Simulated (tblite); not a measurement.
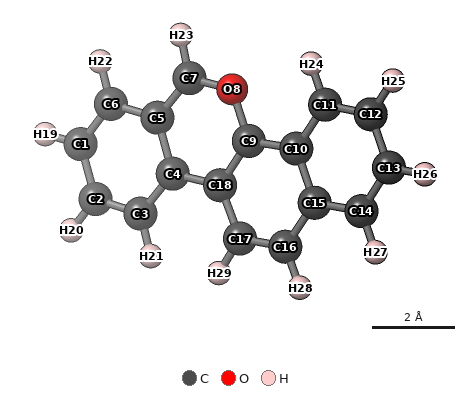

Fig. 1: The structure as given in the input (ball-and-stick view, seen at a tilt; atoms are numbered from 1 in the order of the input).

**Run report: C$_{17}$H$_{11}$O (charge +1), frequency calculation**

The run: frequency calculation of C$_{17}$H$_{11}$O, charge +1, SMILES c1ccc2c(c1)c[o+]c1c3ccccc3ccc21. Method and program: GFN2-xTB harmonic vibrations, gas phase (tblite 0.8.0).

Input:
```
{"job": {"kind": "ir", "xc": "GFN2-xTB", "basis": "xTB"}, "charge": 1, "multiplicity": 1}
C     -4.597524    -0.153896    -0.170861
C     -4.055891    -1.277509     0.475715
C     -2.699076    -1.426228     0.632462
C     -1.813663    -0.452538     0.148092
C     -2.369054     0.692260    -0.510872
C     -3.771559     0.819077    -0.658549
C     -1.488975     1.657772    -0.991216
O     -0.202851     1.572908    -0.873515
C      0.382900     0.525688    -0.266628
C      1.805048     0.535101    -0.192763
C      2.579796     1.581022    -0.724059
C      3.948359     1.541783    -0.626327
C      4.585587     0.465446     0.000798
C      3.849796    -0.567593     0.527157
C      2.447279    -0.559280     0.443779
C      1.655979    -1.608822     0.975402
C      0.296922    -1.598046     0.893850
C     -0.387803    -0.527998     0.268531
H     -5.667245    -0.068631    -0.277573
H     -4.721915    -2.037217     0.855172
H     -2.317018    -2.300153     1.132878
H     -4.163848     1.690131    -1.158144
H     -1.826839     2.552316    -1.500628
H      2.089162     2.410903    -1.207439
H      4.539832     2.345713    -1.035071
H      5.662022     0.452621     0.068258
H      4.338835    -1.398800     1.011194
H      2.158146    -2.434795     1.456512
H     -0.268346    -2.414463     1.310361
```

The first line tells a small driver script what to run in tblite; the rest is the geometry in Å.

Hardware: 1 CPU thread, shared host.

Command:
```bash
OMP_NUM_THREADS=1 python <driver script> task.json out
```

Output:
```
mode    cm-1     km/mol
  1      48.1      0.25
  2      71.1      0.28
  3     127.1      0.20
  4     159.7      0.12
  5     166.0      0.09
  6     211.3      3.82
  7     268.9      0.58
  8     281.2      0.07
  9     352.2      0.52
 10     371.5      0.06
 11     390.9      1.60
 12     429.7      0.22
 13     453.5      1.61
 14     458.0      1.40
 15     468.7      0.01
 16     509.5      0.91
 17     512.4      0.37
 18     540.6      0.18
 19     554.0      0.11
 20     558.9     14.06
 21     648.7      1.40
 22     671.3      5.71
 23     681.1      8.38
 24     708.7      1.50
 25     742.3      0.24
 26     750.0      6.34
 27     756.1      9.14
 28     771.1     35.37
 29     832.4     21.50
 30     835.0      0.24
 31     846.5     29.78
 32     866.4      4.39
 33     873.4      0.10
 34     879.9      0.95
 35     892.9      2.83
 36     915.8      0.64
 37     924.8      0.69
 38     927.2      0.31
 39     936.5      0.18
 40     937.8      0.18
 41    1023.4      3.60
 42    1073.3      0.87
 43    1080.5      0.84
 44    1094.5      6.19
 45    1152.5      2.54
 46    1158.0     13.75
 47    1170.8     13.69
 48    1177.4      0.49
 49    1192.3     13.40
 50    1214.8      3.61
 51    1226.7      1.59
 52    1245.6      4.31
 53    1248.6     10.04
 54    1263.1     23.46
 55    1302.8      3.71
 56    1327.4     13.28
 57    1352.1     58.95
 58    1366.1     12.98
 59    1384.3    181.54
 60    1391.4     44.89
 61    1411.6      1.52
 62    1418.6      8.66
 63    1427.6     40.08
 64    1482.2    103.94
 65    1493.9     57.21
 66    1521.8      4.33
 67    1542.6     51.82
 68    1568.6     13.05
 69    1584.5      9.64
 70    1586.8     18.23
 71    3060.5     16.08
 72    3095.8      0.29
 73    3099.7      1.47
 74    3102.3      0.03
 75    3104.0      0.17
 76    3108.3      0.43
 77    3110.7      8.77
 78    3116.9      5.84
 79    3118.0      0.49
 80    3122.5      0.34
 81    3129.1      4.18
```

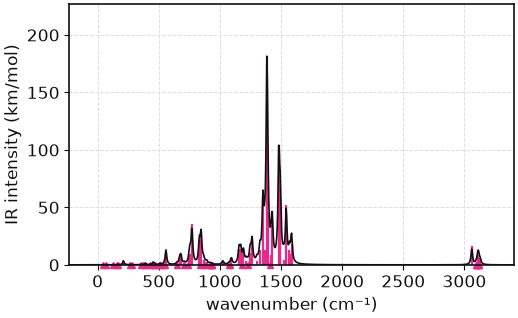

Fig. 2: Harmonic infrared spectrum, unscaled: sticks (degenerate modes added up, dark ones marked on the axis) with a Lorentzian envelope of 16 cm⁻¹ full width, scaled to the tallest stick. 81 modes from 48 to 3129 cm⁻¹, none imaginary. The strongest line is at 1384 cm⁻¹ (182 km/mol).

Key numbers:

| quantity | value |
| --- | --- |
| outcome | converged |
| total energy | −1242.6867 eV |
| zero-point energy | 138.6430 kcal/mol |
| wall time | 4 s |
| peak memory | 0.19 GiB |

Hardware: one thread of Arm Neoverse N1. The machine was shared with other jobs.
